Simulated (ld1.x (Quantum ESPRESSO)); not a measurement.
# A TM potential for cadmium, from input to tests, part 2 of 2

Aim: build the potential from the settings below, then test how well it stands in for the atom: other configurations, scattering, ghost states and the plane-wave cutoff that it needs.

ld1.x (Quantum ESPRESSO) 7.5; LDA (PW92), scalar-relativistic. Earlier steps stand in the parts before.

## 3. Configuration tests

Cd.test.in

```
 &input
   title='Cd', zed=48., rel=1, dft='PW', iswitch=2,
   config='[Kr] 4d10 4f-2 5s2 5p0'
 /
 &test
   file_pseudo='Cd.UPF', nconf=10,
   configts(1)='4s2 4p6 4d10 5s2 5p0',
   configts(2)='4s2 4p6 4d10 5s1 5p0',
   configts(3)='4s2 4p6 4d10 5s0 5p0',
   configts(4)='4s2 4p6 4d9 5s0 5p0',
   configts(5)='4s2 4p6 4d10 5s1 5p1',
   configts(6)='4s2 4p6 4d8 5s0 5p0',
   configts(7)='4s1 4p6 4d10 5s2 5p0',
   configts(8)='4s2 4p6 4d10 5s0 5p2',
   configts(9)='4s2 4p6 4d10 5s1 5p0', lsdts(9)=1,
   configts(10)='4s2 4p6 4d9 5s0 5p0', lsdts(10)=1
 /
```

On the command line:

```sh
$ ld1.x < Cd.test.in > Cd.test.out
```

Cd.test.out, the pseudopotential blocks:

```text
     ---------------------- Testing the pseudopotential ----------------------

     Cd
     scalar relativistic calculation

     atomic number is 48.00   valence charge is 20.00
     dft =PW   lsd =0 sic =0 latt =0  beta=0.20 tr2=1.0E-14
     mesh =1239 r(mesh) =  99.86297 xmin = -7.00 dx = 0.01250

     n l     nl             e AE (Ry)        e PS (Ry)    De AE-PS (Ry)
     1 0     4S   1( 2.00)       -7.77944       -7.77945        0.00000
     2 1     4P   1( 6.00)       -4.92359       -4.92367        0.00008
     3 2     4D   1(10.00)       -0.87453       -0.87453        0.00000
     2 0     5S   1( 2.00)       -0.43769       -0.47148        0.03379  !
     3 1     5P   1( 0.00)       -0.09743       -0.09569       -0.00174

     eps = 2.2E-15  iter = 18

     Etot =  -11179.222207 Ry,   -5589.611104 Ha, -152101.066704 eV
     Etotps =  -360.688503 Ry,    -180.344252 Ha,   -4907.417085 eV

     Ekin =     119.881626 Ry,      59.940813 Ha,    1631.072610 eV
     Encl =    -730.058435 Ry,    -365.029218 Ha,   -9932.951029 eV
     Ehrt =     290.150810 Ry,     145.075405 Ha,    3947.702874 eV
     Ecxc =     -58.524478 Ry,     -29.262239 Ha,    -796.266091 eV
     (Ecc =     -23.543463 Ry,     -11.771731 Ha,    -320.325131 eV)
     Epseu=      17.861975 Ry,       8.930987 Ha,     243.024550 eV

     ---------------------- End of pseudopotential test ----------------------

     ---------------------- Testing the pseudopotential ----------------------

     Cd
     scalar relativistic calculation

     atomic number is 48.00   valence charge is 20.00
     dft =PW   lsd =0 sic =0 latt =0  beta=0.20 tr2=1.0E-14
     mesh =1239 r(mesh) =  99.86297 xmin = -7.00 dx = 0.01250

     n l     nl             e AE (Ry)        e PS (Ry)    De AE-PS (Ry)
     1 0     4S   1( 2.00)       -8.43466       -8.47402        0.03935  !
     2 1     4P   1( 6.00)       -5.57972       -5.61592        0.03620  !
     3 2     4D   1(10.00)       -1.52490       -1.55736        0.03246  !
     2 0     5S   1( 1.00)       -0.98867       -1.06346        0.07479  !
     3 1     5P   1( 0.00)       -0.55934       -0.58837        0.02903  !

     eps = 3.0E-15  iter = 22

     Etot =  -11178.515017 Ry,   -5589.257509 Ha, -152091.444898 eV
     Etotps =  -359.927667 Ry,    -179.963834 Ha,   -4897.065387 eV
     dEtot_ae =       0.707190 Ry
     dEtot_ps =       0.760836 Ry,   Delta E=      -0.053646 Ry

     Ekin =     120.086239 Ry,      60.043120 Ha,    1633.856522 eV
     Encl =    -716.312594 Ry,    -358.156297 Ha,   -9745.929337 eV
     Ehrt =     276.803259 Ry,     138.401630 Ha,    3766.100204 eV
     Ecxc =     -57.930402 Ry,     -28.965201 Ha,    -788.183271 eV
     (Ecc =     -23.543463 Ry,     -11.771731 Ha,    -320.325131 eV)
     Epseu=      17.425830 Ry,       8.712915 Ha,     237.090495 eV

     ---------------------- End of pseudopotential test ----------------------

     ---------------------- Testing the pseudopotential ----------------------

     Cd
     scalar relativistic calculation

     atomic number is 48.00   valence charge is 20.00
     dft =PW   lsd =0 sic =0 latt =0  beta=0.20 tr2=1.0E-14
     mesh =1239 r(mesh) =  99.86297 xmin = -7.00 dx = 0.01250

     n l     nl             e AE (Ry)        e PS (Ry)    De AE-PS (Ry)
     1 0     4S   1( 2.00)       -9.17699       -9.26487        0.08788  !
     2 1     4P   1( 6.00)       -6.32260       -6.40187        0.07927  !
     3 2     4D   1(10.00)       -2.25716       -2.32732        0.07017  !
     2 0     5S   1( 0.00)       -1.59135       -1.72415        0.13279  !
     3 1     5P   1( 0.00)       -1.08191       -1.16365        0.08174  !

     eps = 2.2E-15  iter = 26

     Etot =  -11177.227755 Ry,   -5588.613878 Ha, -152073.930805 eV
     Etotps =  -358.538849 Ry,    -179.269425 Ha,   -4878.169555 eV
     dEtot_ae =       1.994452 Ry
     dEtot_ps =       2.149654 Ry,   Delta E=      -0.155202 Ry

     Ekin =     120.213267 Ry,      60.106633 Ha,    1635.584815 eV
     Encl =    -700.640069 Ry,    -350.320034 Ha,   -9532.693766 eV
     Ehrt =     262.382069 Ry,     131.191035 Ha,    3569.889916 eV
     Ecxc =     -57.244673 Ry,     -28.622337 Ha,    -778.853459 eV
     (Ecc =     -23.543463 Ry,     -11.771731 Ha,    -320.325131 eV)
     Epseu=      16.750557 Ry,       8.375279 Ha,     227.902940 eV

     ---------------------- End of pseudopotential test ----------------------

     ---------------------- Testing the pseudopotential ----------------------

     Cd
     scalar relativistic calculation

     atomic number is 48.00   valence charge is 20.00
     dft =PW   lsd =0 sic =0 latt =0  beta=0.20 tr2=1.0E-14
     mesh =1239 r(mesh) =  99.86297 xmin = -7.00 dx = 0.01250

     n l     nl             e AE (Ry)        e PS (Ry)    De AE-PS (Ry)
     1 0     4S   1( 2.00)      -10.39467      -10.49134        0.09667  !
     2 1     4P   1( 6.00)       -7.52294       -7.61080        0.08786  !
     3 2     4D   1( 9.00)       -3.38539       -3.46395        0.07857  !
     2 0     5S   1( 0.00)       -2.39472       -2.57387        0.17915  !
     3 1     5P   1( 0.00)       -1.78761       -1.88744        0.09983  !

     eps = 6.4E-15  iter = 17

     Etot =  -11174.415625 Ry,   -5587.207812 Ha, -152035.669818 eV
     Etotps =  -355.651667 Ry,    -177.825834 Ha,   -4838.887443 eV
     dEtot_ae =       4.806582 Ry
     dEtot_ps =       5.036836 Ry,   Delta E=      -0.230253 Ry

     Ekin =     117.123960 Ry,      58.561980 Ha,    1593.552656 eV
     Encl =    -675.339543 Ry,    -337.669772 Ha,   -9188.462576 eV
     Ehrt =     241.528200 Ry,     120.764100 Ha,    3286.158565 eV
     Ecxc =     -55.952893 Ry,     -27.976446 Ha,    -761.277889 eV
     (Ecc =     -23.543463 Ry,     -11.771731 Ha,    -320.325131 eV)
     Epseu=      16.988609 Ry,       8.494305 Ha,     231.141801 eV

     ---------------------- End of pseudopotential test ----------------------

     ---------------------- Testing the pseudopotential ----------------------

     Cd
     scalar relativistic calculation

     atomic number is 48.00   valence charge is 20.00
     dft =PW   lsd =0 sic =0 latt =0  beta=0.20 tr2=1.0E-14
     mesh =1239 r(mesh) =  99.86297 xmin = -7.00 dx = 0.01250

     n l     nl             e AE (Ry)        e PS (Ry)    De AE-PS (Ry)
     1 0     4S   1( 2.00)       -7.92211       -7.94481        0.02270  !
     2 1     4P   1( 6.00)       -5.06661       -5.08621        0.01960  !
     3 2     4D   1(10.00)       -1.01338       -1.02930        0.01592  !
     2 0     5S   1( 1.00)       -0.53047       -0.57662        0.04615  !
     3 1     5P   1( 1.00)       -0.16577       -0.16407       -0.00171

     eps = 5.7E-15  iter = 23

     Etot =  -11178.870254 Ry,   -5589.435127 Ha, -152096.278134 eV
     Etotps =  -360.294379 Ry,    -180.147190 Ha,   -4902.054755 eV
     dEtot_ae =       0.351953 Ry
     dEtot_ps =       0.394124 Ry,   Delta E=      -0.042171 Ry

     Ekin =     120.340090 Ry,      60.170045 Ha,    1637.310341 eV
     Encl =    -726.827233 Ry,    -363.413617 Ha,   -9888.988292 eV
     Ehrt =     287.070860 Ry,     143.535430 Ha,    3905.798029 eV
     Ecxc =     -58.311146 Ry,     -29.155573 Ha,    -793.363551 eV
     (Ecc =     -23.543463 Ry,     -11.771731 Ha,    -320.325131 eV)
     Epseu=      17.433049 Ry,       8.716525 Ha,     237.188718 eV

     ---------------------- End of pseudopotential test ----------------------

     ---------------------- Testing the pseudopotential ----------------------

     Cd
     scalar relativistic calculation

     atomic number is 48.00   valence charge is 20.00
     dft =PW   lsd =0 sic =0 latt =0  beta=0.20 tr2=1.0E-14
     mesh =1239 r(mesh) =  99.86297 xmin = -7.00 dx = 0.01250

     n l     nl             e AE (Ry)        e PS (Ry)    De AE-PS (Ry)
     1 0     4S   1( 2.00)      -11.71799      -11.82020        0.10221  !
     2 1     4P   1( 6.00)       -8.82446       -8.91752        0.09306  !
     3 2     4D   1( 8.00)       -4.61067       -4.69385        0.08318  !
     2 0     5S   1( 0.00)       -3.26763       -3.50244        0.23481  !
     3 1     5P   1( 0.00)       -2.57178       -2.68757        0.11579  !

     eps = 9.4E-15  iter = 12

     Etot =  -11170.425705 Ry,   -5585.212852 Ha, -151981.384194 eV
     Etotps =  -351.579918 Ry,    -175.789959 Ha,   -4783.488473 eV
     dEtot_ae =       8.796502 Ry
     dEtot_ps =       9.108585 Ry,   Delta E=      -0.312083 Ry

     Ekin =     113.157842 Ry,      56.578921 Ha,    1539.590867 eV
     Encl =    -647.686555 Ry,    -323.843278 Ha,   -8812.224511 eV
     Ehrt =     220.180512 Ry,     110.090256 Ha,    2995.708476 eV
     Ecxc =     -54.528995 Ry,     -27.264497 Ha,    -741.904767 eV
     (Ecc =     -23.543463 Ry,     -11.771731 Ha,    -320.325131 eV)
     Epseu=      17.297278 Ry,       8.648639 Ha,     235.341462 eV

     ---------------------- End of pseudopotential test ----------------------

     ---------------------- Testing the pseudopotential ----------------------

     Cd
     scalar relativistic calculation

     atomic number is 48.00   valence charge is 20.00
     dft =PW   lsd =0 sic =0 latt =0  beta=0.20 tr2=1.0E-14
     mesh =1239 r(mesh) =  99.86297 xmin = -7.00 dx = 0.01250

     n l     nl             e AE (Ry)        e PS (Ry)    De AE-PS (Ry)
     1 0     4S   1( 1.00)       -8.93353       -8.94485        0.01132  !
     2 1     4P   1( 6.00)       -6.04843       -6.04878        0.00035
     3 2     4D   1(10.00)       -1.89975       -1.89415       -0.00560  !
     2 0     5S   1( 2.00)       -1.10731       -1.18058        0.07328  !
     3 1     5P   1( 0.00)       -0.63518       -0.64450        0.00932  !

     eps = 2.5E-15  iter = 26

     Etot =  -11170.883642 Ry,   -5585.441821 Ha, -151987.614744 eV
     Etotps =  -352.339976 Ry,    -176.169988 Ha,   -4793.829594 eV
     dEtot_ae =       8.338565 Ry
     dEtot_ps =       8.348527 Ry,   Delta E=      -0.009961 Ry

     Ekin =     124.910694 Ry,      62.455347 Ha,    1699.496572 eV
     Encl =    -705.083743 Ry,    -352.541871 Ha,   -9593.153032 eV
     Ehrt =     269.747937 Ry,     134.873969 Ha,    3670.107658 eV
     Ecxc =     -57.139525 Ry,     -28.569763 Ha,    -777.422844 eV
     (Ecc =     -23.543463 Ry,     -11.771731 Ha,    -320.325131 eV)
     Epseu=      15.224660 Ry,       7.612330 Ha,     207.142051 eV

     ---------------------- End of pseudopotential test ----------------------

     ---------------------- Testing the pseudopotential ----------------------

     Cd
     scalar relativistic calculation

     atomic number is 48.00   valence charge is 20.00
     dft =PW   lsd =0 sic =0 latt =0  beta=0.20 tr2=1.0E-14
     mesh =1239 r(mesh) =  99.86297 xmin = -7.00 dx = 0.01250

     n l     nl             e AE (Ry)        e PS (Ry)    De AE-PS (Ry)
     1 0     4S   1( 2.00)       -8.04329       -8.09141        0.04812  !
     2 1     4P   1( 6.00)       -5.18797       -5.22904        0.04107  !
     3 2     4D   1(10.00)       -1.13022       -1.16301        0.03279  !
     2 0     5S   1( 0.00)       -0.60429       -0.66255        0.05825  !
     3 1     5P   1( 2.00)       -0.21632       -0.21642        0.00010

     eps = 9.9E-15  iter = 20

     Etot =  -11178.493681 Ry,   -5589.246840 Ha, -152091.154595 eV
     Etotps =  -359.864724 Ry,    -179.932362 Ha,   -4896.208999 eV
     dEtot_ae =       0.728527 Ry
     dEtot_ps =       0.823779 Ry,   Delta E=      -0.095252 Ry

     Ekin =     120.864315 Ry,      60.432158 Ha,    1644.442781 eV
     Encl =    -723.964059 Ry,    -361.982030 Ha,   -9850.032819 eV
     Ehrt =     284.435544 Ry,     142.217772 Ha,    3869.942722 eV
     Ecxc =     -58.122850 Ry,     -29.061425 Ha,    -790.801663 eV
     (Ecc =     -23.543463 Ry,     -11.771731 Ha,    -320.325131 eV)
     Epseu=      16.922326 Ry,       8.461163 Ha,     230.239980 eV

     ---------------------- End of pseudopotential test ----------------------

     ---------------------- Testing the pseudopotential ----------------------

     Cd
     scalar relativistic calculation

     atomic number is 48.00   valence charge is 20.00
     dft =PW   lsd =1 sic =0 latt =0  beta=0.20 tr2=1.0E-14
     mesh =1239 r(mesh) =  99.86297 xmin = -7.00 dx = 0.01250

     n l     nl             e AE (Ry)        e PS (Ry)    De AE-PS (Ry)
     1 0     4S   1( 1.00)       -8.43358       -8.47483        0.04125  !
     2 1     4P   1( 3.00)       -5.57950       -5.61715        0.03766  !
     3 2     4D   1( 5.00)       -1.53062       -1.56333        0.03270  !
     2 0     5S   1( 1.00)       -1.01441       -1.08280        0.06839  !
     3 1     5P   1( 0.00)       -0.58205       -0.60425        0.02220  !
     1 0     4S   2( 1.00)       -8.43082       -8.47022        0.03940  !
     2 1     4P   2( 3.00)       -5.57513       -5.61172        0.03659  !
     3 2     4D   2( 5.00)       -1.51420       -1.54833        0.03413  !
     2 0     5S   2( 0.00)       -0.95378       -1.04031        0.08653  !
     3 1     5P   2( 0.00)       -0.52721       -0.56947        0.04226  !

     eps = 8.9E-15  iter = 20

     Etot =  -11178.529981 Ry,   -5589.264990 Ha, -152091.648486 eV
     Etotps =  -359.938257 Ry,    -179.969129 Ha,   -4897.209469 eV
     dEtot_ae =       0.692226 Ry
     dEtot_ps =       0.750246 Ry,   Delta E=      -0.058020 Ry

     Ekin =     120.094777 Ry,      60.047388 Ha,    1633.972676 eV
     Encl =    -716.344016 Ry,    -358.172008 Ha,   -9746.356848 eV
     Ehrt =     276.829304 Ry,     138.414652 Ha,    3766.454558 eV
     Ecxc =     -57.943316 Ry,     -28.971658 Ha,    -788.358971 eV
     (Ecc =     -23.543463 Ry,     -11.771731 Ha,    -320.325131 eV)
     Epseu=      17.424994 Ry,       8.712497 Ha,     237.079116 eV

     ---------------------- End of pseudopotential test ----------------------

     ---------------------- Testing the pseudopotential ----------------------

     Cd
     scalar relativistic calculation

     atomic number is 48.00   valence charge is 20.00
     dft =PW   lsd =1 sic =0 latt =0  beta=0.20 tr2=1.0E-14
     mesh =1239 r(mesh) =  99.86297 xmin = -7.00 dx = 0.01250

     n l     nl             e AE (Ry)        e PS (Ry)    De AE-PS (Ry)
     1 0     4S   1( 1.00)      -10.42186      -10.51803        0.09617  !
     2 1     4P   1( 3.00)       -7.55041       -7.63918        0.08877  !
     3 2     4D   1( 5.00)       -3.41122       -3.49046        0.07924  !
     2 0     5S   1( 0.00)       -2.40618       -2.58366        0.17748  !
     3 1     5P   1( 0.00)       -1.79575       -1.89358        0.09783  !
     1 0     4S   2( 1.00)      -10.36524      -10.46222        0.09698  !
     2 1     4P   2( 3.00)       -7.49326       -7.58000        0.08674  !
     3 2     4D   2( 4.00)       -3.35756       -3.43533        0.07777  !
     2 0     5S   2( 0.00)       -2.38234       -2.56328        0.18094  !
     3 1     5P   2( 0.00)       -1.77880       -1.88086        0.10207  !

     eps = 8.2E-15  iter = 17

     Etot =  -11174.429032 Ry,   -5587.214516 Ha, -152035.852241 eV
     Etotps =  -355.665445 Ry,    -177.832723 Ha,   -4839.074901 eV
     dEtot_ae =       4.793175 Ry
     dEtot_ps =       5.023058 Ry,   Delta E=      -0.229883 Ry

     Ekin =     117.133046 Ry,      58.566523 Ha,    1593.676278 eV
     Encl =    -675.358750 Ry,    -337.679375 Ha,   -9188.723903 eV
     Ehrt =     241.539963 Ry,     120.769981 Ha,    3286.318609 eV
     Ecxc =     -55.968277 Ry,     -27.984138 Ha,    -761.487198 eV
     (Ecc =     -23.543463 Ry,     -11.771731 Ha,    -320.325131 eV)
     Epseu=      16.988573 Ry,       8.494287 Ha,     231.141312 eV

     ---------------------- End of pseudopotential test ----------------------
```

Excitation and ionisation energies from 4s2 4p6 4d10 5s2 5p0, with the error of the potential. Spin-polarised rows fill open shells by Hund's rule and count from the unpolarised reference.

```tsv
valence configuration	charge	ΔE all-electron (eV)	error AE − PS (meV)
4s2 4p6 4d10 5s1 5p0	+1	9.622	-730
4s2 4p6 4d10 5s0 5p0	+2	27.136	-2112
4s2 4p6 4d9 5s0 5p0	+3	65.397	-3133
4s2 4p6 4d10 5s1 5p1	0	4.789	-574
4s2 4p6 4d8 5s0 5p0	+4	119.683	-4246
4s1 4p6 4d10 5s2 5p0	+1	113.452	-136
4s2 4p6 4d10 5s0 5p2	0	9.912	-1296
4s2 4p6 4d10 5s1 5p0 (spin-polarised)	+1	9.418	-789
4s2 4p6 4d9 5s0 5p0 (spin-polarised)	+3	65.214	-3128
```

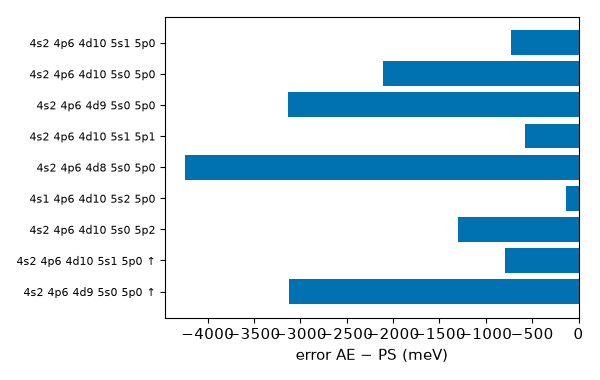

Error of the potential in each test configuration; ↑ marks spin-polarised tests.

## 4. Scattering by logarithmic derivatives

Taken from the files of the generation run. The phase is arctan(r·u′/u) with u = r·R, unwrapped, with energies in Ry. A pole is an energy at which the radial function vanishes at the test radius. The pseudo phase is shifted by a multiple of π to meet the all-electron one at the reference energy. Levels narrower than the energy grid can be missing from the poles. The last column is the largest difference on the grid between −1 and +1 Ry.

| channel | radius (bohr) | reference (Ry) | poles AE | poles PS | window around the reference with phases within 0.05 rad (Ry) | largest difference near zero (rad) |
| --- | --- | --- | --- | --- | --- | --- |
| s | 2.01 | -7.78 | -7.70 | -7.70, 3.53 | below -1.0 | 0.280 |
| p | 2.01 | -4.92 | -4.75 | -4.75 | the whole range | 0.018 |
| d | 2.01 | -0.87 | -0.22 | -0.21 | below 3.2 | 0.004 |
| f | 2.01 | -0.15 | 4.69 | none | below 2.2 | 0.000 |

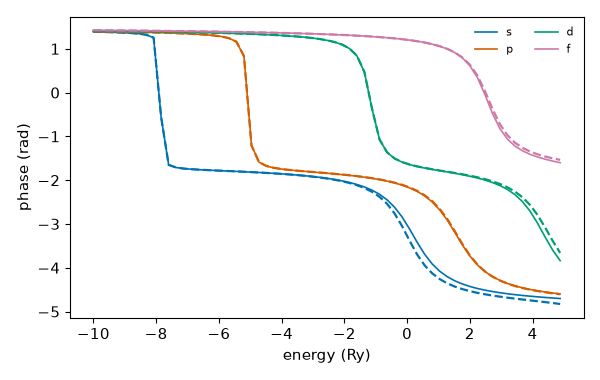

All-electron (solid) and pseudo (dashed) phases against energy.

## 5. Plane-wave convergence, by spherical Bessel functions

This step uses the generator's waves and projectors in a separate script. Basis: spherical Bessel functions vanishing at 20 bohr, q² up to the cutoff; potential fixed at the reference.

All-electron valence levels (Ry): 4s -7.7794, 5s -0.4377, 4p -4.9236, 5p -0.0974, 4d -0.8745. The lowest levels of each channel (Ry) by cutoff; the last column sums, over occupied levels, occupation times the distance from the level at 400 Ry. A positive value at high cutoff is not a bound level.

```csv
cutoff (Ry),s #1,s #2,p #1,p #2,f #1,d #1,Σ f·Δε (mRy)
8,-7.2229,-0.3666,-2.5640,-0.0218,0.1142,0.0585,24810.3
15,-7.5324,-0.4544,-4.2178,-0.0658,0.1142,-0.0238,13270.2
21,-7.5489,-0.4683,-4.6658,-0.0827,0.1142,-0.3048,7711.3
35,-7.6965,-0.4691,-4.8522,-0.0939,0.1142,-0.7280,2064.1
50,-7.7647,-0.4696,-4.8666,-0.0941,0.1142,-0.8618,502.2
60,-7.7665,-0.4696,-4.8882,-0.0945,0.1142,-0.8725,262.7
90,-7.7752,-0.4709,-4.9203,-0.0955,0.1142,-0.8744,30.9
120,-7.7790,-0.4714,-4.9215,-0.0956,0.1142,-0.8745,14.2
140,-7.7790,-0.4714,-4.9223,-0.0956,0.1142,-0.8745,8.9
160,-7.7792,-0.4714,-4.9233,-0.0957,0.1142,-0.8745,2.8
180,-7.7794,-0.4715,-4.9235,-0.0957,0.1142,-0.8745,0.9
230,-7.7794,-0.4715,-4.9236,-0.0957,0.1142,-0.8745,0.3
400,-7.7794,-0.4715,-4.9236,-0.0957,0.1142,-0.8745,0.0
```

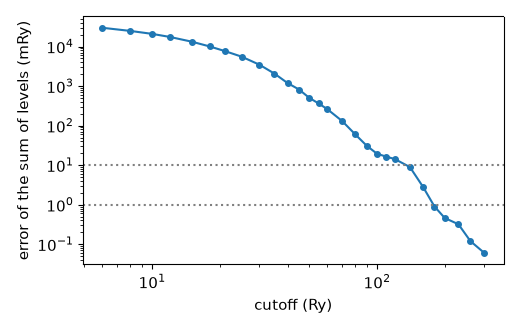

Occupation-weighted error of the valence levels against the cutoff; the dotted lines mark 10 and 1 mRy.

The sum stays within 10 mRy from 140 Ry and within 1 mRy from 180 Ry. The sum leaves out empty levels, which can need more. Ghost test: no level below the all-electron spectrum of its channel (s, p, f, d tested).

## 6. Summary of results

This closing draws on all 2 parts.

| quantity | value |
| --- | --- |
| cutoffs for 10 and 1 mRy, occupied levels | 140 Ry and 180 Ry |
| bound ghosts | none found |
| largest miss of a reference level | 460 meV (5s) |
| largest test error (AE − PS), unpolarised tests | -4246 meV, for 4s2 4p6 4d8 5s0 5p0 |
| largest phase difference near zero energy, channels read | 0.280 rad |

What this shows: Already in the reference configuration the 5s level is off by 460 meV; it has no partial wave or projector of its own. By total energies transferability is poor: the largest error is 4246 meV on 119.7 eV, for 4s2 4p6 4d8 5s0 5p0. That test lies far up in energy; among those under 40 eV, nearer to bonding, the largest error is 2112 meV. It counts as very hard, with 140 Ry needed at the looser tolerance. The slowest occupied level is 4p: taken alone it needs 160 Ry to come within 1 mRy, against 110 Ry for 4s. It is free of bound ghosts as far as tested. Near zero energy the largest phase difference among the channels read is 0.28 rad, in the s channel. All of this concerns the isolated atom, not yet a solid.

The calculation behind this took 1.6 s on one thread of Arm Neoverse V2. The machine was shared, so the time is rough.
